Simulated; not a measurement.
A series of calculations on H₆C₃O₂

### Relaxation

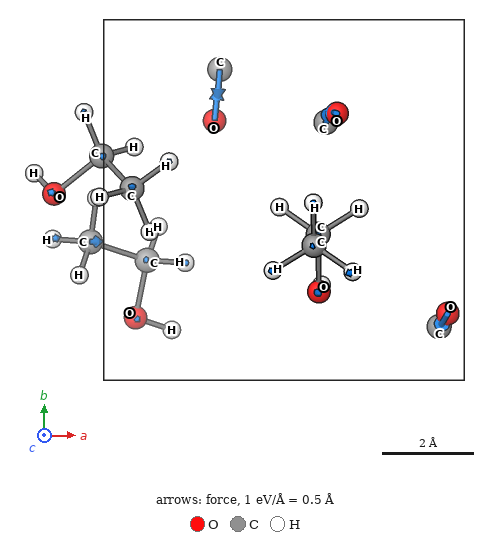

Starting geometry of an amorphous cell of composition H6C3O2 with the computed forces as blue arrows. Style: ball-and-stick. Shown: the cell of the calculation, along the c axis.

The cell holds 3 CO + 3 CH3CH2OH. The run prepares the start of a later molecular dynamics calculation, from a guessed geometry.

Method: DFT PBE-D3(BJ), scalar-relativistic, plane waves, PAW. Settings: plane-wave cutoff 420 eV; k-point mesh 1 × 1 × 1; occupations fermi dirac; smearing width 0.02 eV; no spin polarisation; atoms relaxed in a fixed cell; force threshold 0.3 eV/Å; at most 15 steps.

Is this structure relaxed? If not, where do the atoms go?

It isn't relaxed: the largest force vector, on an O atom, is 1.93 eV/Å. The final displacements have little in common with the starting forces (cosine between the two patterns 0.16). The atom that moves furthest is a C atom (0.99 Å along [−1 3 1]). By element the largest moves are C 0.99 Å, H 0.91 Å, O 0.81 Å. The cell stays as it was. Near-neighbour distances that change, for instance: C–O 1.427 → 1.453 Å, H–O 0.971 → 0.985 Å, C–O 1.150 → 1.137 Å, C–H 1.092 → 1.099 Å. Over 9 accepted moves (11 points after the start) the energy falls by 30.9 meV per atom. Largest force component: 1.8 eV/Å at the start, 0.18 eV/Å at the end. 2 steps only repeated the SCF at the same geometry. The forces were under the threshold at step 6 (counted from 0), but the run went on from there. The run took 35 s on 1 thread of Arm Neoverse V2, on a shared host, peak memory 0.52 GiB.

Limits of the set-up: the program's low-accuracy preset was used; the periodic images lie only 8.0 Å apart, so the values are limited by the cell's size.

### Dynamics

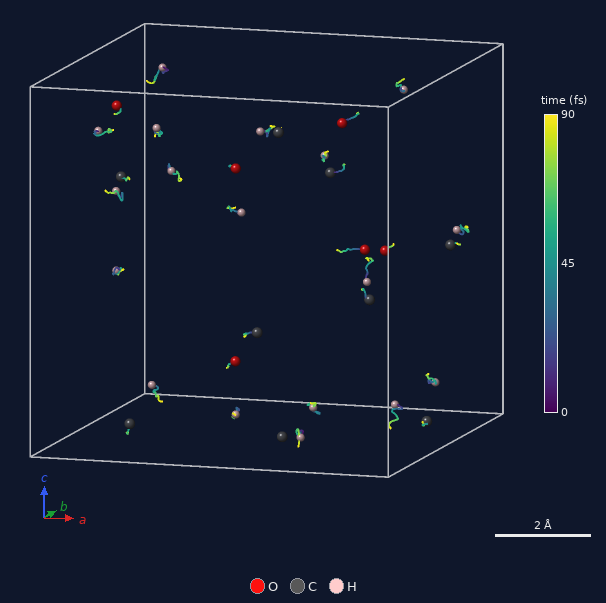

First-principles dynamics of a periodic cell with 3 CO + 3 CH3CH2OH at 0.721 g/cm³, 90 fs long. Lines trace each atom's path, coloured by time; spheres stand at the starting positions. Seen slightly off an axis in the simulation cell.

Computed with an electronic-structure code, DFT PBE-D3(BJ), scalar-relativistic, plane waves, PAW. Run with plane-wave cutoff 420 eV; k-point mesh 1 × 1 × 1; Fermi-Dirac smearing 0.02 eV; low-accuracy preset; Langevin thermostat (NVT); set temperature 250 K; time step 0.5 fs; H given the mass 2.014 u; friction 0.02 per fs.

### Describe the motion.

In the second half of the run the atoms are, in the root-mean-square, this far from where they began (common drift taken out): O 0.31 Å, H 0.29 Å, C 0.22 Å. The heavy atoms stay within a fraction of a molecule's size of their starting places; so short a run doesn't tell a liquid from a solid.

Limits of the set-up: the program's low-accuracy preset was used; masses were changed (H 2.014 u), which shifts the vibrations; the periodic images lie only 8.0 Å apart, so the values are limited by the cell's size.

Cost: 6.7 min on 1 thread of Arm Neoverse V2 (shared host), peak memory 0.54 GiB.

### Dynamics

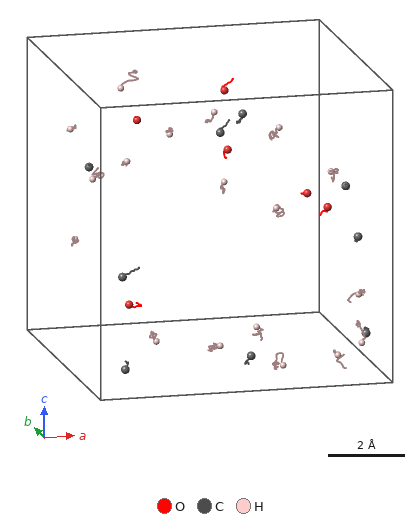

First-principles dynamics of a periodic cell with 3 CO + 3 CH3CH2OH at 0.721 g/cm³, 100 fs long. It starts from the last geometry of an earlier run, with fresh velocities. Lines trace each atom's path, in the colour of its element; spheres stand at the starting positions. Seen slightly off an axis in the simulation cell.

The calculation used DFT PBE-D3(BJ), scalar-relativistic, plane waves, PAW. Settings: plane-wave cutoff 420 eV; k-point mesh 1 × 1 × 1; Fermi-Dirac smearing 0.02 eV; low-accuracy preset; Langevin thermostat (NVT); set temperature 250 K; time step 0.5 fs; H given the mass 2.014 u; friction 0.02 per fs.

### Describe the motion.

Root-mean-square distances from the starting positions over the second half, with the common drift of all atoms taken out: H 0.32 Å, O 0.24 Å, C 0.24 Å. The heavy atoms stay within a fraction of a molecule's size of their starting places; so short a run doesn't tell a liquid from a solid. The self-consistency threshold is loose, so the forces are noisy.

Limits of the set-up: the program's low-accuracy preset was used; masses were changed (H 2.014 u), which shifts the vibrations; the periodic images lie only 8.0 Å apart, so the values are limited by the cell's size.

The run took 4.4 min on 1 thread of Arm Neoverse V2, on a shared host, peak memory 0.51 GiB.
